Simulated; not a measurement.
# Simulated STM of Pt(111)-(2x2)-Br, fcc site, part 3 of 3

Wanted: filled- and empty-state images of Pt(111)-(2x2)-Br, fcc site.

Plane-wave DFT, PBE, built-in PAW (the session's first sound run).

So far. Step 2 (Relaxing the slab): The work function of the upper face is 5.03 eV. Step 3 (Images and spectra): Over the biases and setpoints the corrugation runs from 1.1 to 1.3 Å.

### Step 4. Varying the input

Level of this step: plane-wave DFT, PBE, built-in PAW; Tersoff-Hamann images.

A run with a changed input: it repeats the earlier run that gave the images with kpoints.mp_grid.grid from [12, 12, 1] to [3, 3, 1]; its output block differs too.

File input.yaml:

```yaml
crystal:
  lattice:
    - [5.5437171645, 0.0, 0.0]
    - [2.7718585823, 4.8009998959, 0.0]
    - [0.0, 0.0, 25.8523260865]
  atoms:
    - { symbol: Pt, position: [0.0, 0.0, 0.3287905302] }
    - { symbol: Pt, position: [0.0, 0.5, 0.3287905302] }
    - { symbol: Pt, position: [0.5, 0.0, 0.3287905302] }
    - { symbol: Pt, position: [0.5, 0.5, 0.3287905302] }
    - { symbol: Pt, position: [0.1666666667, 0.1666666667, 0.4163344149] }
    - { symbol: Pt, position: [0.1666666667, 0.6666666667, 0.4163344149] }
    - { symbol: Pt, position: [0.6666666667, 0.1666666667, 0.4163344149] }
    - { symbol: Pt, position: [0.6666666667, 0.6666666667, 0.4163344149] }
    - { symbol: Pt, position: [0.3327911729, 0.3327911729, 0.5047906128] }
    - { symbol: Pt, position: [0.3327911729, 0.8344176542, 0.5047906128] }
    - { symbol: Pt, position: [0.8344176542, 0.3327911729, 0.5047906128] }
    - { symbol: Pt, position: [0.8333333333, 0.8333333333, 0.5094743245] }
    - { symbol: Pt, position: [-0.0027424695, -0.0027424695, 0.597257225] }
    - { symbol: Pt, position: [-0.0027424695, 0.505484939, 0.597257225] }
    - { symbol: Pt, position: [0.505484939, -0.0027424695, 0.597257225] }
    - { symbol: Pt, position: [0.5, 0.5, 0.5932974166] }
    - { symbol: Br, position: [0.1666666667, 0.1666666667, 0.6781962923] }
kpoints:
  mp_grid: { grid: [3, 3, 1] }
hamiltonian:
  xc: pbe
scf:
  occupations: { method: fermi_dirac, width: 0.05 }
  convergence: { dr2_threshold: 1.0e-09 }
  n_extra_bands: 33
efield:
  axis: 3
  dipole_correction: true
  ramp_position: 0.97
  ramp_width: 0.06
output:
  band_densities: [{ e_range: [-1.0, 0] }, { e_range: [0, 1.0] }]
  write_potential: true
  write_density: true
  volumetric_format: npy
```

On the command line:

```bash
> dft run input.yaml --threads 4 --pin off --max-ram 12288MiB --backend cpu --events-out ev --progress --plain --runs-dir out
```

Numbers of over 12 decimals in the logs are rounded to 6 here.

Log:

```text
[...]
Crystal: 17 atoms, lattice volume = 688.070 Å³
Basis set: ecut = 420 eV, 13479 PW (Γ)
Bands: 181, of which v1, the nominal top of the filled ones, is band 148 counted from 1 (147 counted from 0)
Symmetry: 6 space group operations
[...]
k-points: 3 of 9 (time reversal used)
[...]
SCF iter   1: F=—  HF=-203148.571260 eV  |F-HF|=—  |Δ(HF+E_count)|=         —  Δρ=9.30e-3  dr2=8.05e0  ethr=1.77e-3  p=0.041 e·Å  D=1.09e-2 V/Å  ΔV_dip=-0.28 eV  dr2_dipole=3.28e0  V_vac-E_F(+/−)=4.95/5.23 eV  ⟨swp⟩=7.3  Hψ=2294  notcnv=0  defer=17
[...]
SCF iter  16: F=-203148.445492 eV  HF=-203148.445492 eV  |F-HF|=4.07e-10  |Δ(HF+E_count)|=  4.37e-10  Δρ=1.57e-7  dr2=3.93e-10  ethr=1.00e-12  p=0.101 e·Å  D=2.67e-2 V/Å  ΔV_dip=-0.69 eV  dr2_dipole=1.74e-15  V_vac-E_F(+/−)=4.99/5.68 eV  ⟨swp⟩=12.7  Hψ=1819  notcnv=0
SCF 1 converged in 16 iterations: F = -203148.445492 eV  dr2 = 3.93e-10
[...]
SCF converged after 16 iterations
Free energy (F): -203148.445492 eV
[...]
Internal energy: -203148.224985 eV  (E = F + TS)
E sigma→0 (E₀):  -203148.335239 eV
Entropy (-TS):   -0.220507 eV (-12.971 meV/atom)
Fermi energy:    5.086214 eV
Dipole field:    D = 0.026683 V/Å  (p = 0.101461 e·Å, saw-weighted, corrected)
Work function:   Φ+ = 4.9864 eV   Φ− = 5.6762 eV
[...]
--- Band table (eV) ---
  k-point 0: bands = [... 144 lower, 5.3658, 5.4080, 5.6641, 5.7294, 5.7294, 5.8572, 5.8710, 5.8710, ... 29 higher]
  k-point 1: bands = [... 144 lower, 4.8226, 4.9560, 5.0750, 5.0941, 5.1514, 5.2049, 5.3539, 5.4214, ... 29 higher]
  k-point 2: bands = [... 144 lower, 4.7318, 4.7496, 4.7576, 4.8121, 4.8141, 4.8248, 4.8515, 4.9576, ... 29 higher]
--- Band densities, each state counted as filled ---
  window                                       electrons  max residual (eV)  cut levels
  e_range: [-1, 0]                             27.777778             3.3e-6           0
  e_range: [0, 1]                              12.444444             4.9e-4           0
```

Run time: 13 s. Hardware: 4 threads of Intel Xeon Platinum 8488C (Sapphire Rapids), shared host; peak memory 1.8 GiB; 49 s of CPU time.

```tsv
quantity	this run	earlier run	difference
work function, upper face (eV)	4.986	5.031	-0.045
work function, lower face (eV)	5.676	5.720	-0.044
dipole along the normal (e·Å)	0.1015	0.1013	1.4e-4
decay constant at -1 V (Å⁻¹)	1.352	1.335	0.018
corrugation at -1 V, setpoint from 3.5 Å (Å)	0.9371	1.085	-0.15
decay constant at +1 V (Å⁻¹)	1.231	1.206	0.025
corrugation at +1 V, setpoint from 3.5 Å (Å)	1.323	1.266	0.057
```

What moves beyond 0.01 in its unit (for the dipole 0.5 % and 5e-5 e·Å, for corrugations under 0.1 Å a tenth of their size): corrugation at -1 V, setpoint from 3.5 Å (-0.147 Å), corrugation at +1 V, setpoint from 3.5 Å (+0.0572 Å), work function, upper face (-0.0447 eV), work function, lower face (-0.0438 eV) and decay constant at +1 V (+0.0245 Å⁻¹), among others.

The change shows in the results, which are not taken further.

### Step 5. Varying the input: accuracy = "medium" and basis.xc_grid = 1

Another changed input: it repeats the earlier run that gave the images with accuracy to medium and basis.xc_grid to 1; its output block differs too.

Changes to input.yaml since step 4:

```diff
@@ -24,3 +24,3 @@
 kpoints:
-  mp_grid: { grid: [3, 3, 1] }
+  mp_grid: { grid: [12, 12, 1] }
 hamiltonian:
@@ -41 +41,4 @@
   volumetric_format: npy
+accuracy: medium
+basis:
+  xc_grid: 1
```

Log:

```text
[...]
Crystal: 17 atoms, lattice volume = 688.070 Å³
Basis set: ecut = 420 eV, 13479 PW (Γ)
Bands: 181, of which v1, the nominal top of the filled ones, is band 148 counted from 1 (147 counted from 0)
Symmetry: 6 space group operations
[...]
k-points: 19 of 144 (time reversal used)
[...]
SCF iter   1: F=—  HF=-203147.796028 eV  |F-HF|=—  |Δ(HF+E_count)|=         —  Δρ=9.42e-3  dr2=9.96e0  ethr=1.77e-3  p=0.041 e·Å  D=1.09e-2 V/Å  ΔV_dip=-0.28 eV  dr2_dipole=4.18e0  V_vac-E_F(+/−)=4.91/5.19 eV  ⟨swp⟩=7.5  Hψ=14574  notcnv=0  defer=188
[...]
SCF iter  15: F=-203147.711608 eV  HF=-203147.711608 eV  |F-HF|=3.20e-10  |Δ(HF+E_count)|=  1.46e-10  Δρ=8.84e-8  dr2=9.48e-11  ethr=1.00e-12  p=0.101 e·Å  D=2.66e-2 V/Å  ΔV_dip=-0.69 eV  dr2_dipole=1.53e-12  V_vac-E_F(+/−)=5.03/5.72 eV  ⟨swp⟩=14.6  Hψ=11067  notcnv=0
SCF 1 converged in 15 iterations: F = -203147.711608 eV  dr2 = 9.48e-11
[...]
SCF converged after 15 iterations
Free energy (F): -203147.711608 eV
[...]
Internal energy: -203147.441348 eV  (E = F + TS)
E sigma→0 (E₀):  -203147.576478 eV
Entropy (-TS):   -0.270260 eV (-15.898 meV/atom)
Fermi energy:    5.078264 eV
Dipole field:    D = 0.026647 V/Å  (p = 0.101324 e·Å, saw-weighted, corrected)
Work function:   Φ+ = 5.0311 eV   Φ− = 5.7199 eV
[...]
--- Band table (eV; the first three rows and the last of 19) ---
  k-point 0: bands = [... 144 lower, 5.3766, 5.4076, 5.5566, 5.5908, 5.5908, 5.6722, 5.6865, 5.6865, ... 29 higher]
  k-point 1: bands = [... 144 lower, 5.3304, 5.3872, 5.4143, 5.5093, 5.5207, 5.5350, 5.5568, 5.6065, ... 29 higher]
  k-point 2: bands = [... 144 lower, 5.1010, 5.1564, 5.1975, 5.2090, 5.2963, 5.3996, 5.4083, 5.4310, ... 29 higher]
  k-point 18: bands = [... 144 lower, 4.6574, 4.6814, 4.6909, 4.7466, 4.7776, 4.7831, 4.8283, 4.9020, ... 29 higher]
--- Band densities, each state counted as filled ---
  window                                       electrons  max residual (eV)  cut levels
  e_range: [-1, 0]                             26.236111             3.5e-6           0
  e_range: [0, 1]                              13.152778             9.9e-5           0
```

Run time: 75 s. Hardware: 4 threads; peak memory 4 GiB; 4.9 min of CPU time.

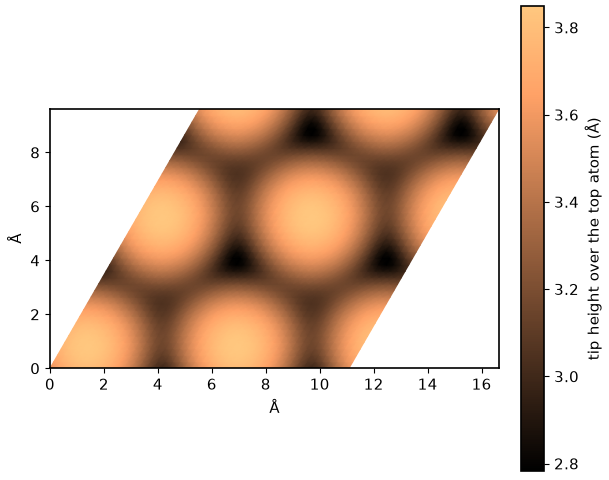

Tip height over the top atom over a1 and a2. Constant current at the density 5.524e-06 e/Å^3, sample bias -1 V. The cell is repeated, with its origin at the lower left corner.

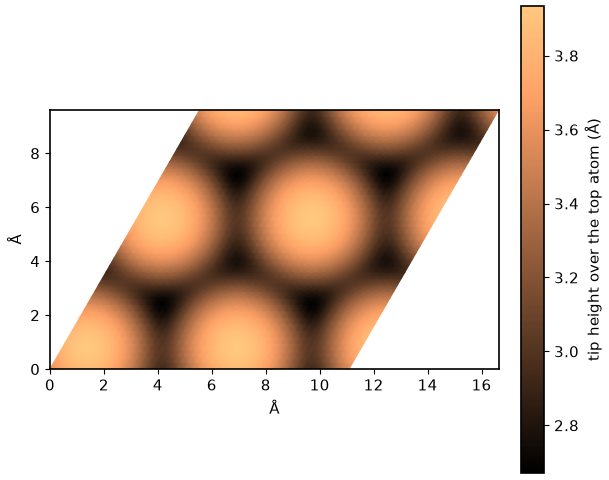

Tip height over the top atom over a1 and a2. Constant current at the density 1.540e-05 e/Å^3, sample bias +1 V. The cell is repeated, with its origin at the lower left corner.

```tsv
quantity	this run	earlier run	difference
work function, upper face (eV)	5.031	5.031	-1.7e-13
work function, lower face (eV)	5.720	5.720	1.7e-13
dipole along the normal (e·Å)	0.1013	0.1013	5.7e-14
decay constant at -1 V (Å⁻¹)	1.335	1.335	-9.2e-13
corrugation at -1 V, setpoint from 3.5 Å (Å)	1.085	1.085	-9.6e-12
decay constant at +1 V (Å⁻¹)	1.206	1.206	-2.7e-8
corrugation at +1 V, setpoint from 3.5 Å (Å)	1.266	1.266	1.1e-7
```

Nothing in the table moves by 0.01 in its unit (for the dipole 0.5 % and 5e-5 e·Å).

### Step 6. What came out

```json
{"work function": "5.03 eV", "filled states, sample bias -0.3 V, setpoint the mean density at 3.5 Å": "corrugation 1.1 Å, highest over Br", "filled states, sample bias -1 V, setpoint the mean density at 3.5 Å": "corrugation 1.1 Å, highest over Br", "filled states, sample bias -2 V, setpoint the mean density at 3.5 Å": "corrugation 1.1 Å, highest over Br", "empty states, sample bias +0.3 V, setpoint the mean density at 3.5 Å": "corrugation 1.1 Å, highest over Br", "empty states, sample bias +1 V, setpoint the mean density at 3.5 Å": "corrugation 1.3 Å, highest over Br", "empty states, sample bias +2 V, setpoint the mean density at 3.5 Å": "corrugation 1.1 Å, highest over Br"}
```

In words: The bright spots lie over Br in the filled states and over Br in the empty states, with corrugations from 1.1 to 1.3 Å. Between 3 and 5 Å the density falls as exp(−2κz) with κ from 1.10 to 1.37 Å⁻¹, so the current drops by a factor of 9.1 to 16 per ångström. The Tersoff-Hamann model takes an s-wave tip and leaves out forces between tip and sample. The in-plane cell was held at the value typed in, not relaxed. Spin-orbit coupling is left out, which matters for the bands of elements this heavy.

[Logs are printed without paths, hosts, clocks, repeated set-up lines and the standing remarks that a program may print on its own settings, such as how far it seeks lower states.]

[Hosts, paths, dates, database ids (printed as entryN), source tags and the programs' standing remarks are cut or masked in the printed files.]
